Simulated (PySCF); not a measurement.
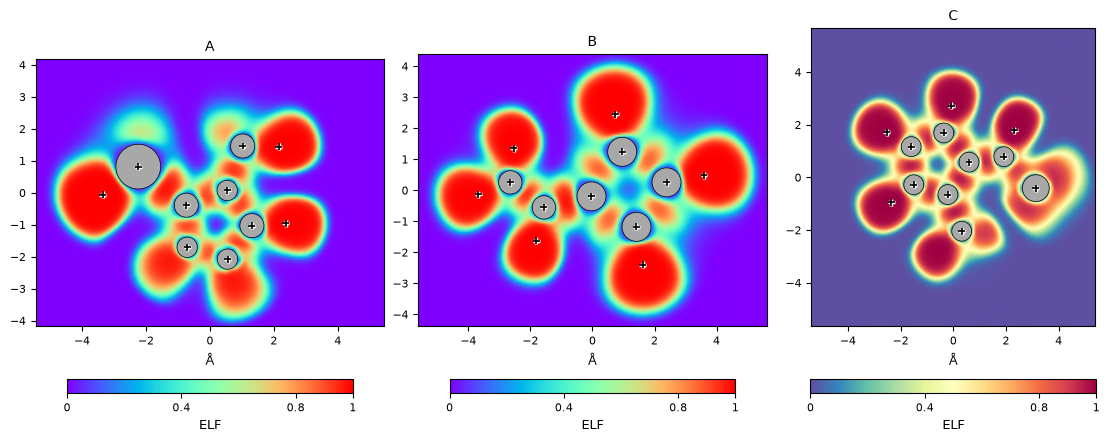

The ELF of 3 systems, each on a plane through atoms (crosses mark nuclei in the plane; grey discs cover the cores).

Method: PBE0/pcSseg-1, SCF density, gas phase, non-relativistic in PySCF 2.14.0.

System 1: C3H7N3Si, the plane of atoms C1, N2 and C6. Geometry: GFN2-xTB, normal-mode sample at 300 K.

```xyz
14

C    -0.6823   -1.4675    0.1476
N    -0.7397    0.0002    0.0626
C    -1.8580    0.7338   -0.1154
N    -1.5300    1.9867   -0.1713
N    -0.2196    2.0992   -0.2133
C     0.2824    0.8958    0.0303
Si    2.1243    0.3152   -0.0616
H    -0.3712   -1.8964    1.1926
H    -1.7386   -1.8688   -0.0138
H     0.0219   -1.7286   -0.7049
H    -2.8138    0.2738   -0.1886
H     2.8297    1.5462   -0.0479
H     2.3547   -0.7113    1.0327
H     2.3101   -0.5953   -1.2047
```

System 2: C9H11Cl (SMILES CCCC1=CC=C/C1=C/Cl), the plane of atoms Cl10, C9 and H21. Geometry: GFN2-xTB.

```yaml
atoms:
  - { symbol: C, position_ang: [-2.3121, -0.7878, 0.5220] }
  - { symbol: C, position_ang: [-1.8962, 0.4421, -0.2735] }
  - { symbol: C, position_ang: [-0.7328, 0.1404, -1.2306] }
  - { symbol: C, position_ang: [0.5128, -0.2093, -0.4922] }
  - { symbol: C, position_ang: [1.0107, -1.4473, -0.2864] }
  - { symbol: C, position_ang: [2.2092, -1.3677, 0.5285] }
  - { symbol: C, position_ang: [2.4471, -0.0795, 0.8267] }
  - { symbol: C, position_ang: [1.4056, 0.7343, 0.1964] }
  - { symbol: C, position_ang: [1.4092, 2.0707, 0.2727] }
  - { symbol: Cl, position_ang: [0.2857, 3.1315, -0.4507] }
  - { symbol: H, position_ang: [-3.1425, -0.5507, 1.1832] }
  - { symbol: H, position_ang: [-1.4825, -1.1495, 1.1253] }
  - { symbol: H, position_ang: [-2.6249, -1.5875, -0.1462] }
  - { symbol: H, position_ang: [-2.7459, 0.8032, -0.8569] }
  - { symbol: H, position_ang: [-1.6026, 1.2350, 0.4161] }
  - { symbol: H, position_ang: [-1.0111, -0.7003, -1.8701] }
  - { symbol: H, position_ang: [-0.5588, 1.0086, -1.8689] }
  - { symbol: H, position_ang: [0.5999, -2.3674, -0.6616] }
  - { symbol: H, position_ang: [2.7898, -2.2207, 0.8300] }
  - { symbol: H, position_ang: [3.2509, 0.3299, 1.4081] }
  - { symbol: H, position_ang: [2.1797, 2.5890, 0.8275] }
```

System 3: C2H8B6 (charge −2), the plane of atoms C7, C8 and H10. Geometry: PBE0-D3(BJ)/def2-SVP.

```xyz
16

B     0.0986    0.2803   -0.0140
B    -1.3558   -0.2669    0.7610
B     0.0931   -0.0758    1.7022
B    -0.5054   -1.6648    1.3670
B    -0.5067   -1.3228   -0.3348
B     0.9533   -1.1029    0.5919
C     0.4988    1.5609   -0.8391
C     0.4893    1.7765   -2.1718
H     0.8458    2.4300   -0.2463
H     0.1657    0.9892   -2.8665
H     0.7988    2.7318   -2.6285
H    -2.5050    0.1653    0.8375
H     0.3987    0.5664    2.7081
H    -0.8067   -2.6447    2.0497
H    -0.8087   -1.9503   -1.3496
H     2.1118   -1.5062    0.4996
```

Match each panel to its system.

Answer. Panel A is system 1, C3H7N3Si: the plane holds C, N, Si and H. C–N (1.30 Å): the ELF peaks at about 0.90 between the atoms (a covalent bond). Panel B is system 3, C2H8B6: the plane holds B, C and H. C–C (1.35 Å): the ELF peaks at about 0.95 between the atoms, as expected for a covalent bond. Panel C is system 2, C9H11Cl: the plane holds C, Cl and H. C–C (1.34 Å): the ELF peaks at about 0.95 between the atoms; a multiple bond.

Cost: 3 timed runs behind this (PBE0/pcSseg-1 NMR shielding; inputs of 14 to 21 atoms) took 19 to 73 s of wall time each, on one thread of Arm Neoverse V1 or Arm Neoverse V2. The hosts were shared with other jobs, which can slow a run.
